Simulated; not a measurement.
FH3Si···HCl···H2O

Input file:

```
crystal:
  periodic: [false, false, false]
  atoms:
    - {symbol: Si, position_ang: [-1.557928, 0.170972, 0.983149]}
    - {symbol: Cl, position_ang: [0.279922, 1.334510, -2.036916]}
    - {symbol: H, position_ang: [-2.296425, -0.137784, -0.258410]}
    - {symbol: H, position_ang: [-2.333557, -0.241091, 2.177073]}
    - {symbol: H, position_ang: [-1.168025, 1.592838, 1.069883]}
    - {symbol: H, position_ang: [1.523936, -0.763429, 0.119833]}
    - {symbol: F, position_ang: [-0.207218, -0.722070, 0.997293]}
    - {symbol: H, position_ang: [1.194127, 0.568011, -1.470915]}
    - {symbol: O, position_ang: [2.159450, -0.499131, -0.558017]}
    - {symbol: H, position_ang: [2.405618, -1.302826, -1.022873]}
basis:
  gaussian: {orbitals: def2-TZVPP}
hamiltonian: {xc: pbe0, dispersion: d4}
output: {orbitals: {seedname: orbitals}}
```

Run with:

```sh
dft run in.yaml --threads 4 --pin off --events-out ev --progress --plain --max-ram 9574MiB
```

The product side of a reaction path; geometry: PBE0-D4/def2-TZVP.

The calculation used RKS PBE0-D4/def2-TZVPP.

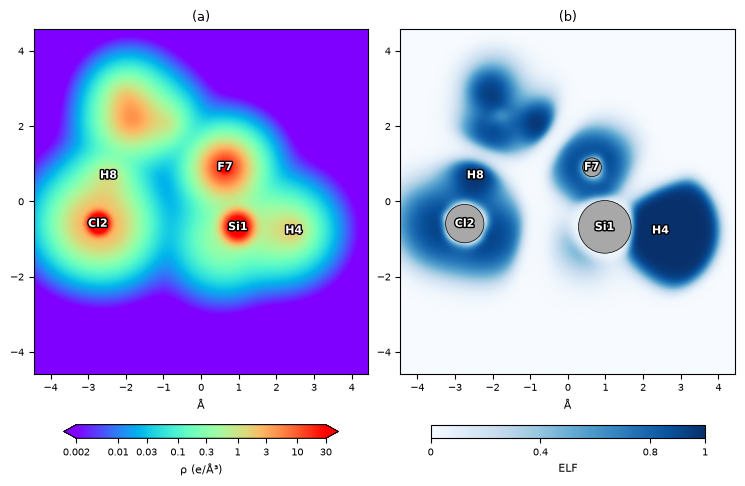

Figure 1. (a) total electron density; (b) ELF on the plane of atoms H4, Si1 and F7. Grey discs cover the atomic cores in the ELF map.

**What does the map show?**

The section cuts through Si, Cl, H and F sites. Si–F (1.62 Å): ρ is about 1.1 e/Å³ halfway; the ELF peaks at about 0.85 in the valence shell of F, 0.6 Å from its nucleus, and is about 0.50 at the midpoint. Cl–H (1.32 Å): ρ at the midpoint is about 1.9 e/Å³; the ELF climbs to about 1 towards the hydrogen, as it does in any bond to H; an ordinary covalent bond to hydrogen. Si–H (1.48 Å): ρ at the midpoint is about 0.84 e/Å³; the ELF climbs to about 1 towards the hydrogen. The ELF also peaks beside Cl2 and F7, away from the bonds: lone-pair regions.

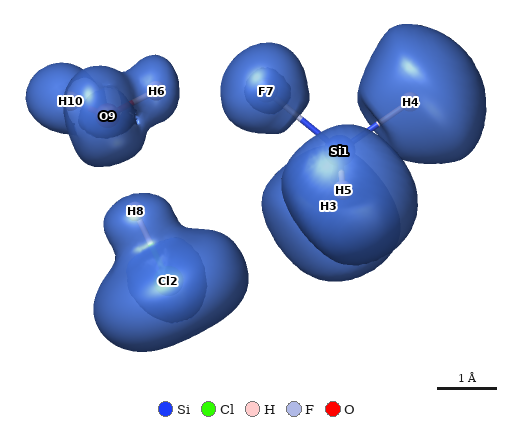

Figure 2. Isosurface of the electron localisation function at 0.75 (blue), seen across its widest extent. Core shells and regions of very low density are left out.

**Identify the bonds, lone pairs and shells in this picture.**

The ELF exceeds this value in three regions around hydrogen nuclei, one region wrapped around F (its lone pairs, merged into a ring or cap), one joined region spread over several atoms (Cl, H), in which their bonds and any lone pairs are merged and one joined region spread over several atoms (H, O), in which their bonds and any lone pairs are merged.


O9···H8 (1.70 Å): the ELF dips to about 0.25 between them.

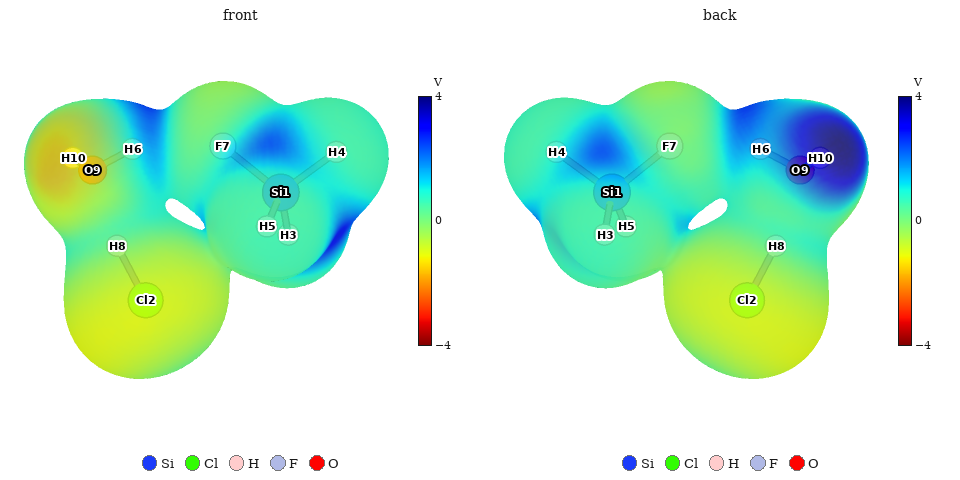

Figure 3. The molecular electrostatic potential painted on the density surface at 0.004 e/bohr³, seen from the front and from behind; the colour scale runs from red (negative) to blue (positive).

**Where is the surface potential most negative and most positive?**

The most negative region (about −1.3 V, or −30 kcal/mol for a unit charge) lies over O9, the most positive (about +3.7 V, or +85 kcal/mol for a unit charge) over H10. O9 is a likely acceptor of a hydrogen bond.

Timing: the PBE0-D4/def2-TZVPP run behind this (10 atoms in its input) took 2.3 s (wall time) on 4 threads of Arm Neoverse V2. The host was shared, and the program was a development build.
